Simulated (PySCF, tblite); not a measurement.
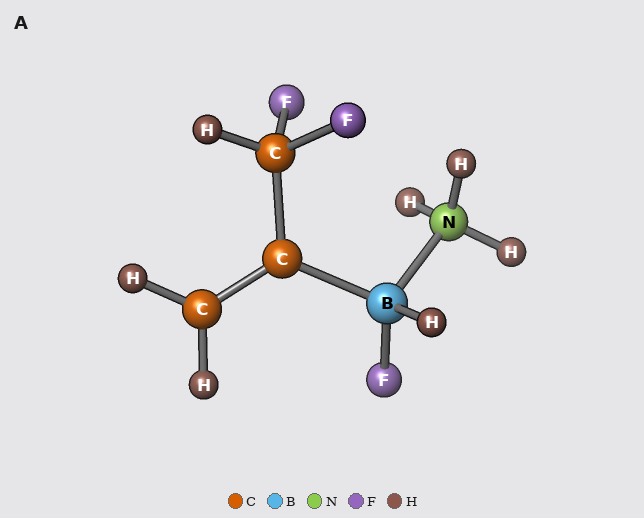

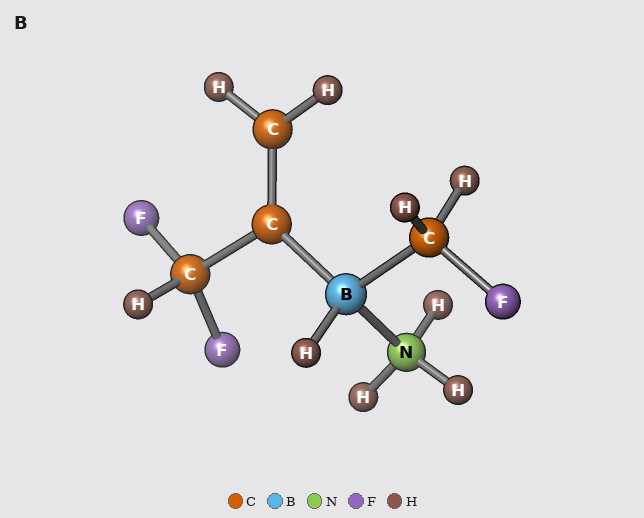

Two related species, optimised with GFN2-xTB; properties computed with PySCF 2.14.0. Both: charge 0, singlet.

### What are A and B?

A is C3H7BF3N (C=C([B@H-]([NH3+])F)C(F)F), B is C4H9BF3N (C=C([B@@H-]([NH3+])CF)C(F)F).

Compare them. With PBE0/pcSseg-1: dipole moment (D), HOMO–LUMO gap (eV), HOMO energy (Kohn–Sham orbital) (eV), shielding of N (ppm), Hirshfeld charge of N (e), IAO charge of N (e). With GFN2-xTB: mean N–B length (Å), mean N–H length (Å).

```json
{"quantity": "dipole moment (D)", "A": "3.12", "B": "2.58"}
{"quantity": "HOMO–LUMO gap (eV)", "A": "7.38", "B": "7.46"}
{"quantity": "HOMO energy (Kohn–Sham orbital) (eV)", "A": "−7.52", "B": "−7.65"}
{"quantity": "shielding of N (ppm)", "A": "210.2", "B": "220.4"}
{"quantity": "Hirshfeld charge of N (e)", "A": "−0.10", "B": "−0.09"}
{"quantity": "IAO charge of N (e)", "A": "−0.45", "B": "−0.42"}
{"quantity": "mean N–B length (Å)", "A": "1.656", "B": "1.633"}
{"quantity": "mean N–H length (Å)", "A": "1.016", "B": "1.017"}
```

Each is one conformer, and GFN2-xTB frequency runs at these geometries show minima.

The geometry is semi-empirical. Around B such bond lengths and angles can be off by a tenth of an ångström or more and by several degrees, and values that hang on the shape move with them.

Wall-clock times with 15 to 18 atoms in the input: PBE0/pcSseg-1 NMR shielding in PySCF (2 runs), 25 to 66 s each. They ran on one thread of Arm Neoverse N1 or Arm Neoverse V1. The times give a sense of scale. The hosts were shared with other jobs.
